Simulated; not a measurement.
## The perfect GaP wire along [111], 24 atoms a period, H-terminated

Wanted: the relaxed geometry and the bands of the GaP wire along [111], 24 atoms a period, H-terminated.

Main program and level: unnamed code; DFT PBE, plane waves, PAW; relaxation of a wire's period, in the first sound run; inputs show where later runs differ.

### Step 1. The structure

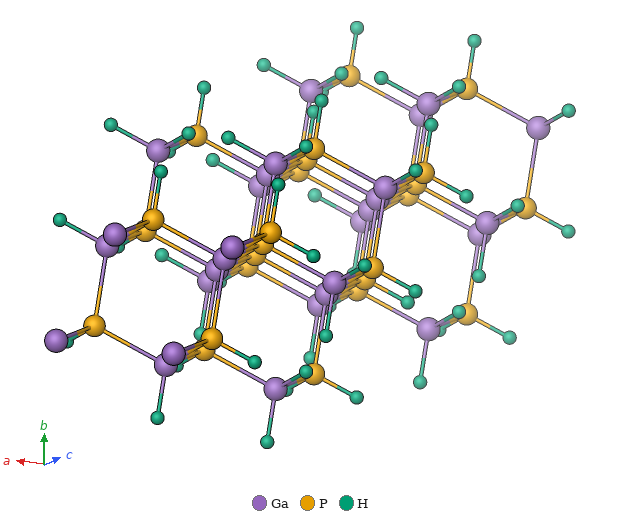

The starting structure, seen at a slant to the c axis (gallium purple, phosphorus orange, hydrogen teal). 1×1×2 cells are drawn. Some periodic images of atoms are drawn too.

The cell holds 50 atoms: 12 Ga, 12 P and 26 H. Its edges and angles: a = 15.224 Å, b = 16.386 Å, c = 9.544 Å, α = 90.0°, β = 90.0°, γ = 90.0°. Vacuum lies along a and b. The structure's axis is c.

### Step 2. Relaxation of atoms and period

Band widths follow the bond lengths, so the wire is relaxed first. The atoms and the third cell vector are free; the box across stays fixed as vacuum. A Fermi-Dirac smearing is set since the result may be a metal. The pressure printed is a third of the stress's trace over the whole box, vacuum included; only the stress along the axis is relaxed.

File input.yaml:

```yaml
crystal:
  lattice:
    - [15.224, 0.0, 0.0]
    - [0.0, 16.386, 0.0]
    - [0.0, 0.0, 9.5435999497]
  atoms:
    - { symbol: Ga, position: [0.308070454, 0.641600054, 0.0] }
    - { symbol: Ga, position: [0.436031515, 0.435682068, 0.0] }
    - { symbol: Ga, position: [0.563992575, 0.641600054, 0.0] }
    - { symbol: P, position: [0.308070454, 0.641600054, 0.25] }
    - { symbol: P, position: [0.436031515, 0.435682068, 0.25] }
    - { symbol: P, position: [0.563992575, 0.641600054, 0.25] }
    - { symbol: P, position: [0.691953635, 0.435682068, 0.25] }
    - { symbol: H, position: [0.563992575, 0.276133531, 0.278148008] }
    - { symbol: H, position: [0.776692508, 0.61841533, 0.278148008] }
    - { symbol: H, position: [0.231376411, 0.600460761, 0.299946212] }
    - { symbol: H, position: [0.308070454, 0.723878641, 0.299946212] }
    - { symbol: H, position: [0.359337472, 0.394542774, 0.299946212] }
    - { symbol: H, position: [0.563992575, 0.723878641, 0.299946212] }
    - { symbol: H, position: [0.768647678, 0.394542774, 0.299946212] }
    - { symbol: Ga, position: [0.436031515, 0.572960725, 0.333333333] }
    - { symbol: Ga, position: [0.563992575, 0.367042739, 0.333333333] }
    - { symbol: Ga, position: [0.691953635, 0.572960725, 0.333333333] }
    - { symbol: P, position: [0.436031515, 0.572960725, 0.583333333] }
    - { symbol: P, position: [0.563992575, 0.367042739, 0.583333333] }
    - { symbol: P, position: [0.691953635, 0.572960725, 0.583333333] }
    - { symbol: H, position: [0.223331582, 0.549776001, 0.611481341] }
    - { symbol: H, position: [0.308070454, 0.413412188, 0.611481341] }
    - { symbol: H, position: [0.351292642, 0.343858015, 0.611481341] }
    - { symbol: H, position: [0.351292642, 0.755693987, 0.611481341] }
    - { symbol: H, position: [0.436031515, 0.207494202, 0.611481341] }
    - { symbol: H, position: [0.520770387, 0.755693987, 0.611481341] }
    - { symbol: H, position: [0.607214763, 0.755693987, 0.611481341] }
    - { symbol: H, position: [0.776692508, 0.755693987, 0.611481341] }
    - { symbol: H, position: [0.640686618, 0.325903446, 0.633279545] }
    - { symbol: H, position: [0.768647678, 0.531821432, 0.633279545] }
    - { symbol: Ga, position: [0.308070454, 0.504321397, 0.666666667] }
    - { symbol: Ga, position: [0.436031515, 0.298403411, 0.666666667] }
    - { symbol: Ga, position: [0.436031515, 0.710239383, 0.666666667] }
    - { symbol: Ga, position: [0.563992575, 0.504321397, 0.666666667] }
    - { symbol: Ga, position: [0.691953635, 0.710239383, 0.666666667] }
    - { symbol: P, position: [0.308070454, 0.504321397, 0.916666667] }
    - { symbol: P, position: [0.436031515, 0.298403411, 0.916666667] }
    - { symbol: P, position: [0.436031515, 0.710239383, 0.916666667] }
    - { symbol: P, position: [0.563992575, 0.504321397, 0.916666667] }
    - { symbol: P, position: [0.691953635, 0.710239383, 0.916666667] }
    - { symbol: H, position: [0.223331582, 0.687054658, 0.944814675] }
    - { symbol: H, position: [0.691953635, 0.34477286, 0.944814675] }
    - { symbol: H, position: [0.776692508, 0.481136672, 0.944814675] }
    - { symbol: H, position: [0.231376411, 0.463182103, 0.966612879] }
    - { symbol: H, position: [0.359337472, 0.257264117, 0.966612879] }
    - { symbol: H, position: [0.436031515, 0.79251797, 0.966612879] }
    - { symbol: H, position: [0.512725558, 0.257264117, 0.966612879] }
    - { symbol: H, position: [0.691953635, 0.79251797, 0.966612879] }
    - { symbol: H, position: [0.768647678, 0.669100089, 0.966612879] }
    - { symbol: Ga, position: [0.691953635, 0.435682068, 0.0] }
kpoints:
  mp_grid: { grid: [1, 1, 9] }
scf:
  occupations: { method: fermi_dirac, width: 0.05 }
hamiltonian:
  xc: pbe
relax:
  cell: { fix: [a, b, alpha, beta, gamma] }
  max_steps: 45
  f_tol: 0.03
```

Started as:

```
> dft run input.yaml --threads 4 --pin off --max-ram 16384MiB --backend cpu --events-out ev --progress --plain --runs-dir out
```

Numbers of over 12 decimals in the logs are rounded to 6 here.

What it wrote:

```text
Engine: dft, aarch64-unknown-linux-gnu
Pseudopotentials: kind: paw
Pseudopotential: Ga, paw, valence charge 13, recommended cutoff 420 eV (normal), Ga.paw
Pseudopotential: P, paw, valence charge 5, recommended cutoff 420 eV (normal), P.paw
Pseudopotential: H, paw, valence charge 1, recommended cutoff 420 eV (normal), H.paw
Functional definition: PBE
  parameter kappa = 0.804
  parameter beta = 0.066725
  exchange = pbe_x(kappa = kappa, mu = beta*pi^2/3)
  correlation = pbe_c(beta = beta)
Crystal: 50 atoms, lattice volume = 2380.751 Å³
Basis set: ecut = 420 eV, 46475 PW (Γ), exchange–correlation on 216×240×128 points (8 copies of the dense FFT grid, shifted against one another)
Bands: 171, of which v1, the nominal top of the filled ones, is band 121 counted from 1 (120 counted from 0)
Symmetry: 1 space group operations
Space group: P1 (ITA 1), of the structure as read, at distance tolerance 1.3e-4 Å
k-points: 5 of 9 (time reversal used)
Non-local potential: Ga, projectors of the file, l = 0: 2, l = 1: 2, l = 2: 3, l = 3: 1
Non-local potential: P, projectors of the file, l = 0: 2, l = 1: 2, l = 2: 2
Non-local potential: H, projectors of the file, l = 0: 2, l = 1: 1
PAW form: soft (Blöchl's): semilocal exchange-correlation on the pseudo side does not see the compensation charge
PAW one-centre angular grid: Ga, 590 points (default); XC on 64 Gauss nodes
PAW one-centre angular grid: P, 110 points (default); XC on 64 Gauss nodes
PAW one-centre angular grid: H, 110 points (default); XC on 64 Gauss nodes
Initial density: superposition of atomic densities (neutral atoms: chi_scale 0, normalization atom), corrected by the library's trained network
Initial wavefunctions: pseudopotential atomic-orbital guess
Functional: x = pbe(κ = 0.804, μ = 0.219515), c = pbe(β = 0.066725)
SCF iter   1: F=—  HF=-54878.859278 eV  |F-HF|=—  |Δ(HF+E_count)|=         —  Δρ=3.05e-3  dr2=7.89e-1  ethr=1.77e-3  ⟨swp⟩=8.6  Hψ=4690  notcnv=0  defer=91
preconditioner: auto → Resta (q_TF=auto, 1.864 Å⁻¹)  ε∞=1.7  [insulator: Δε(μ)=2.752 eV  Ē_g=13.833 eV  σ=0.050 eV  W_gap=1.00  n_scr=272 (ndim 8)  ℏωp=11.8 eV  f_vac=0.646  D(μ)=0.00/eV (n_scr^D=0)  ε∞_Penn≈1.7  vacuum switching on, ρ_ref=1.4e-2 e/Å³]
SCF iter   2: F=—  HF=-54878.622334 eV  |F-HF|=—  |Δ(HF+E_count)|=   2.37e-1  Δρ=1.21e-3  dr2=6.75e-2  ethr=3.26e-4  ⟨swp⟩=3.0  Hψ=1192  notcnv=0  defer=217
SCF iter   3: F=—  HF=-54878.618691 eV  |F-HF|=—  |Δ(HF+E_count)|=   3.64e-3  Δρ=5.40e-4  dr2=1.10e-2  ethr=2.79e-5  ⟨swp⟩=2.6  Hψ=1185  notcnv=0  defer=207
SCF iter   4: F=—  HF=-54878.621382 eV  |F-HF|=—  |Δ(HF+E_count)|=   2.69e-3  Δρ=2.28e-4  dr2=1.66e-3  ethr=4.53e-6  ⟨swp⟩=2.0  Hψ=1023  notcnv=0  defer=207
SCF iter   5: F=—  HF=-54878.622325 eV  |F-HF|=—  |Δ(HF+E_count)|=   9.44e-4  Δρ=6.57e-5  dr2=2.15e-4  ethr=6.85e-7  ⟨swp⟩=2.0  Hψ=1028  notcnv=0  defer=207
SCF iter   6: F=—  HF=-54878.622338 eV  |F-HF|=—  |Δ(HF+E_count)|=   1.25e-5  Δρ=2.52e-5  dr2=2.17e-5  ethr=8.88e-8  ⟨swp⟩=2.8  Hψ=1296  notcnv=0  defer=207
SCF iter   7: F=—  HF=-54878.622545 eV  |F-HF|=—  |Δ(HF+E_count)|=   2.07e-4  Δρ=8.24e-6  dr2=1.93e-6  ethr=8.97e-9  ⟨swp⟩=2.8  Hψ=1366  notcnv=0  defer=207
SCF iter   8: F=—  HF=-54878.622546 eV  |F-HF|=—  |Δ(HF+E_count)|=   1.88e-6  Δρ=3.20e-6  dr2=2.42e-7  ethr=7.98e-10  ⟨swp⟩=2.0  Hψ=1253  notcnv=0  defer=207
SCF iter   9: F=-54878.622547 eV  HF=-54878.622547 eV  |F-HF|=7.36e-9  |Δ(HF+E_count)|=   3.78e-7  Δρ=1.00e-6  dr2=2.70e-8  ethr=4.13e-11  ⟨swp⟩=5.0  Hψ=2795  notcnv=0
SCF 1 converged in 9 iterations: F = -54878.622547 eV  dr2 = 2.70e-8
  greatest PAW one-centre occupation: 0.994 electrons in one spin orbital (limit 2), on the Ga atom at site 0 (counted from 0), in its partial waves of l = 2
relax step   1: F+E_penalty+E_count = -54878.62254679 eV  Δ(F+E_penalty+E_count) = +0.000e0 eV  max|allowed force component| = 1.052e0 eV/Å  Δτ_max = 0.0000 Å  P = +0.042 GPa  Ω = 2380.751 Å³  fix = [a, b, alpha, beta, gamma]  reactions: a +0.091, b -0.065 GPa; alpha +0.007, beta -0.013, gamma +0.139 GPa/rad  (9 SCF iters, dr2 threshold 1.00e-7 eV, accepted)
Crystal: 50 atoms, lattice volume = 2381.607 Å³
Initial density: handed on by an earlier stage of this run
Initial wavefunctions: those handed on with the density
iter 1 solved again at ethr=3.57e-4 eV; its pass at ethr=3.10e-3 eV (dr2=8.64e-1 eV) is discarded
SCF iter   1: F=—  HF=-54880.464999 eV  |F-HF|=—  |Δ(HF+E_count)|=         —  Δρ=7.41e-3  dr2=8.78e-1  ethr=3.57e-4  ⟨swp⟩=7.2  Hψ=4351  notcnv=0  defer=1
preconditioner: auto → Resta (q_TF=auto, 1.864 Å⁻¹)  ε∞=1.7  [insulator: Δε(μ)=2.706 eV  Ē_g=13.835 eV  σ=0.050 eV  W_gap=1.00  n_scr=272 (ndim 8)  ℏωp=11.8 eV  f_vac=0.644  D(μ)=0.00/eV (n_scr^D=0)  ε∞_Penn≈1.7  vacuum switching on, ρ_ref=1.4e-2 e/Å³]
SCF iter   2: F=—  HF=-54880.274665 eV  |F-HF|=—  |Δ(HF+E_count)|=   1.90e-1  Δρ=3.52e-3  dr2=1.58e-1  ethr=3.57e-4  ⟨swp⟩=5.0  Hψ=1610  notcnv=0  defer=1
SCF iter   3: F=—  HF=-54880.259036 eV  |F-HF|=—  |Δ(HF+E_count)|=   1.56e-2  Δρ=8.57e-4  dr2=3.87e-2  ethr=6.54e-5  ⟨swp⟩=3.2  Hψ=1622  notcnv=0  defer=83
SCF iter   4: F=—  HF=-54880.250855 eV  |F-HF|=—  |Δ(HF+E_count)|=   8.18e-3  Δρ=2.35e-4  dr2=1.31e-3  ethr=1.60e-5  ⟨swp⟩=2.0  Hψ=1296  notcnv=0  defer=95
SCF iter   5: F=—  HF=-54880.251125 eV  |F-HF|=—  |Δ(HF+E_count)|=   2.70e-4  Δρ=5.79e-5  dr2=1.35e-4  ethr=5.42e-7  ⟨swp⟩=2.2  Hψ=1333  notcnv=0  defer=95
SCF iter   6: F=—  HF=-54880.251124 eV  |F-HF|=—  |Δ(HF+E_count)|=   1.36e-6  Δρ=2.14e-5  dr2=1.67e-5  ethr=5.58e-8  ⟨swp⟩=2.2  Hψ=1252  notcnv=0  defer=95
SCF iter   7: F=-54880.251126 eV  HF=-54880.251126 eV  |F-HF|=6.64e-7  |Δ(HF+E_count)|=   2.24e-6  Δρ=7.36e-6  dr2=1.35e-6  ethr=2.07e-9  ⟨swp⟩=5.0  Hψ=2800  notcnv=0
SCF 2 converged in 7 iterations: F = -54880.251126 eV  dr2 = 1.35e-6
relax step   2: F+E_penalty+E_count = -54880.25112649 eV  Δ(F+E_penalty+E_count) = -1.629e0 eV  max|allowed force component| = 4.056e-1 eV/Å  Δτ_max = 0.1948 Å  P = +0.018 GPa  Ω = 2381.607 Å³  energy of the carried Pulay correction = -1.521e-4 eV  fix = [a, b, alpha, beta, gamma]  reactions: a +0.078, b -0.007 GPa; alpha -0.001, beta +0.003, gamma +0.076 GPa/rad  (7 SCF iters, dr2 threshold 5.00e-6 eV, accepted)
Crystal: 50 atoms, lattice volume = 2379.190 Å³
Basis set: ecut = 420 eV, 46435 PW (Γ), exchange–correlation on 216×240×128 points (8 copies of the dense FFT grid, shifted against one another)
iter 1 solved again at ethr=1.77e-4 eV; its pass at ethr=3.10e-3 eV (dr2=4.28e-1 eV) is discarded
[...]
SCF converged after 4 iterations
Free energy (F): -54881.153880 eV
Harris-Foulkes:  -54881.153880 eV  (|F-HF|=1.46e-10)
Internal energy: -54881.153880 eV  (E = F + TS)
E sigma→0 (E₀):  -54881.153880 eV
Fermi energy:    -1.478004 eV
--- Per-component energies (eV) ---
  E_band       = -2865.727488
  E_kinetic    = 2565.789795
  E_local      = -87493.761330  (includes V_loc(G=0)·N_el)
  E_nonlocal   = 5538.893450
  E_hartree    = 41633.510522
  E_xc         = -1789.404044
  E_vxc        = -1710.155621  (∫ρ·V_xc dr)
  E_paw        = -30707.415017  (= ΣΔE_a)
  E_vpaw       = -5033.485161  (= ΣTr[D̂ρ^β])
  E_aug_tail   = -0.032729  (compensation charges beyond the density's cutoff)
  E_ewald      = 15371.265474
  E_smearing   = -0.000000  (= −TS)
  E_closure    = 0.000000  (closes the sum)
  Σ components = -54881.153880   (vs F -54881.153880, Δ=0.00e0)
--- Forces (eV/Å), atoms counted from 1 ---
  atom   1  Ga    -0.00177989     0.00104383     0.00179599
  atom   2  Ga     0.00966865     0.01109485     0.00604088
  atom   3  Ga    -0.00433839    -0.01360549     0.00579236
  atom   4  P     -0.00107719     0.00063208    -0.00087099
  atom   5  P     -0.00231810    -0.00229293    -0.00728083
  atom   6  P      0.00072633     0.00299876    -0.00702811
  atom   7  P     -0.00430020     0.00259721     0.00377291
  atom   8  H     -0.00175585     0.00311817     0.00033846
  atom   9  H     -0.00332873    -0.00013924     0.00038160
  atom  10  H      0.00197377     0.00048192    -0.00013771
  atom  11  H      0.00075451    -0.00189444    -0.00013359
  atom  12  H      0.00100272     0.00078038     0.00142507
  atom  13  H     -0.00007887    -0.00115305     0.00140769
  atom  14  H      0.00023027    -0.00022314    -0.00155981
  atom  15  Ga    -0.00133417     0.00069975     0.00279227
  atom  16  Ga     0.00203617    -0.00581893    -0.00277137
  atom  17  Ga     0.00596133     0.00091977    -0.00276972
  atom  18  P     -0.00535705     0.00289725     0.00234240
  atom  19  P      0.00808784     0.00123297     0.00339114
  atom  20  P      0.00304567    -0.00735772     0.00335026
  atom  21  H      0.01966151    -0.01634464     0.01259133
  atom  22  H     -0.00465787     0.02172232     0.01225482
  atom  23  H      0.00262343    -0.00179585     0.00256073
  atom  24  H      0.02341992    -0.00831180     0.01217152
  atom  25  H     -0.00583714     0.00779840     0.00049902
  atom  26  H     -0.01932449    -0.00593501     0.01160367
  atom  27  H      0.00263824    -0.00107522     0.00207399
  atom  28  H     -0.00884516     0.00089603     0.00041626
  atom  29  H     -0.00316142     0.00212420    -0.00007066
  atom  30  H     -0.00340627     0.00156454    -0.00010456
  atom  31  Ga    -0.01559952    -0.00228635    -0.01933796
  atom  32  Ga     0.00264874    -0.00824515    -0.00047280
  atom  33  Ga    -0.00661360     0.01357483    -0.01864568
  atom  34  Ga     0.00381398    -0.00207530    -0.00362728
  atom  35  Ga     0.00801492     0.00119809    -0.00012441
  atom  36  P     -0.00357048    -0.00389455    -0.00654099
  atom  37  P      0.00411348    -0.01752820     0.00882021
  atom  38  P      0.00139906     0.00501540    -0.00626337
  atom  39  P      0.00355632    -0.00201339     0.00103096
  atom  40  P      0.01651853     0.00477427     0.00833179
  atom  41  H      0.00065546    -0.00030000    -0.00144406
  atom  42  H     -0.00064902    -0.00088896    -0.00177637
  atom  43  H      0.00049511     0.00095941    -0.00178925
  atom  44  H     -0.00060792    -0.00007817    -0.00057016
  atom  45  H      0.00464789     0.00578908    -0.00386270
  atom  46  H     -0.00011991     0.00059181    -0.00042582
  atom  47  H     -0.01263988     0.00583064    -0.00838066
  atom  48  H     -0.00254330    -0.00648318    -0.00373240
  atom  49  H     -0.01089408     0.00762600    -0.00789044
  atom  50  Ga    -0.00356233     0.00178148     0.00242344
  max |Σ_I F_I| component: 7.02e-6 eV/Å
--- Stress (GPa, compression-positive) ---
       -0.009238       0.003157      -0.001905
        0.003157      -0.004506       0.001128
       -0.001905       0.001128      -0.002765
  P = ⅓ Tr σ = -0.0055 GPa (-0.055 kbar)
--- Relaxed structure (15 steps of the walk, 14 accepted, 1 SCFs on fresh bases) ---
  F+E_penalty+E_count = -54881.15387964 eV   max|allowed force component| = 2.342e-2 eV/Å   (the final SCF, on the basis selected at the relaxed cell)
  cell:  # Å, volume = 2373.4687 Å³
    - [15.224, 0, 0]
    - [0, 16.386, 0]
    - [0, 0, 9.514408]
  atoms:
    - { symbol: Ga, position: [0.293773, 0.649664, -0.012960] }
    - { symbol: Ga, position: [0.428565, 0.444263, -0.00322385] }
    - { symbol: Ga, position: [0.552748, 0.643385, -0.00324285] }
    - { symbol: P, position: [0.308262, 0.641792, 0.239852] }
    - { symbol: P, position: [0.436399, 0.441672, 0.247615] }
    - { symbol: P, position: [0.558935, 0.638243, 0.247616] }
    - { symbol: P, position: [0.678755, 0.442441, 0.239694] }
    - { symbol: H, position: [0.556687, 0.274767, 0.274898] }
    - { symbol: H, position: [0.774620, 0.624154, 0.274749] }
    - { symbol: H, position: [0.231080, 0.607551, 0.299655] }
    - { symbol: H, position: [0.301741, 0.721007, 0.299720] }
    - { symbol: H, position: [0.358941, 0.402500, 0.297397] }
    - { symbol: H, position: [0.557019, 0.720125, 0.297555] }
    - { symbol: H, position: [0.754388, 0.401715, 0.293096] }
    - { symbol: Ga, position: [0.432316, 0.575121, 0.346118] }
    - { symbol: Ga, position: [0.560522, 0.364402, 0.331871] }
    - { symbol: Ga, position: [0.692803, 0.576583, 0.331859] }
    - { symbol: P, position: [0.423940, 0.579522, 0.590853] }
    - { symbol: P, position: [0.556197, 0.373402, 0.581637] }
    - { symbol: P, position: [0.682221, 0.575821, 0.581612] }
    - { symbol: H, position: [0.210749, 0.558165, 0.606280] }
    - { symbol: H, position: [0.302826, 0.413726, 0.607911] }
    - { symbol: H, position: [0.376332, 0.265084, 0.593420] }
    - { symbol: H, position: [0.336757, 0.761437, 0.607071] }
    - { symbol: H, position: [0.526601, 0.186642, 0.687147] }
    - { symbol: H, position: [0.517464, 0.760078, 0.607015] }
    - { symbol: H, position: [0.692448, 0.774663, 0.593089] }
    - { symbol: H, position: [0.841375, 0.693471, 0.685811] }
    - { symbol: H, position: [0.643364, 0.350026, 0.618042] }
    - { symbol: H, position: [0.747547, 0.517393, 0.618324] }
    - { symbol: Ga, position: [0.292240, 0.505604, 0.650846] }
    - { symbol: Ga, position: [0.466718, 0.263401, 0.670251] }
    - { symbol: Ga, position: [0.426828, 0.722476, 0.650839] }
    - { symbol: Ga, position: [0.551523, 0.511021, 0.666343] }
    - { symbol: Ga, position: [0.739854, 0.703083, 0.669669] }
    - { symbol: P, position: [0.304174, 0.512991, 0.905849] }
    - { symbol: P, position: [0.433841, 0.306752, 0.911702] }
    - { symbol: P, position: [0.426555, 0.709253, 0.905847] }
    - { symbol: P, position: [0.558348, 0.507368, 0.916607] }
    - { symbol: P, position: [0.683589, 0.707702, 0.911517] }
    - { symbol: H, position: [0.207970, 0.695903, 0.946597] }
    - { symbol: H, position: [0.679548, 0.344912, 0.939210] }
    - { symbol: H, position: [0.770343, 0.489963, 0.939144] }
    - { symbol: H, position: [0.230556, 0.472314, 0.966239] }
    - { symbol: H, position: [0.355577, 0.268274, 0.959302] }
    - { symbol: H, position: [0.427849, 0.788864, 0.966074] }
    - { symbol: H, position: [0.493173, 0.268547, 1.006421] }
    - { symbol: H, position: [0.680541, 0.789863, 0.959378] }
    - { symbol: H, position: [0.748955, 0.678837, 1.005865] }
    - { symbol: Ga, position: [0.690844, 0.435871, -0.012955] }
```

Elapsed: 16 min, on 4 threads of Arm Neoverse V1, shared host; peak memory 6.8 GiB; 64 min of CPU time.

[end of part 1 of 4]

[Logs are printed without paths, hosts, clocks, repeated set-up lines and the standing remarks that a program may print on its own settings, such as how far it seeks lower states.]

[Hosts, paths, dates, database ids (printed as entryN), source tags and the programs' standing remarks are cut or masked in the printed files.]
